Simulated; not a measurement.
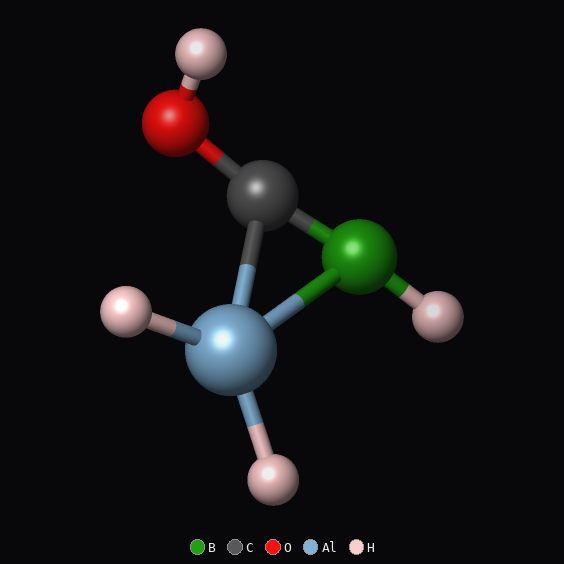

The geometry was computed by an optimisation with PBE0-D4/def2-TZVP. No frequency run is at hand to confirm it as a minimum. Level of theory: RKS PBE0-D4/def2-TZVPP.

Question: Give the HOMO energy (Kohn–Sham orbital) at this level.

Answer: −6.94 eV.

Question: What is the LUMO energy (Kohn–Sham orbital)?

Answer: −1.28 eV.

Question: Give the dispersion correction at this level.

Answer: −11.2 kJ/mol.

Time and hardware: the PBE0-D4/def2-TZVPP run behind this (8 atoms in its input) took 2.6 s of wall time on 2 threads of Arm Neoverse V2. The host was shared, so the time is rough. The program was a development build.
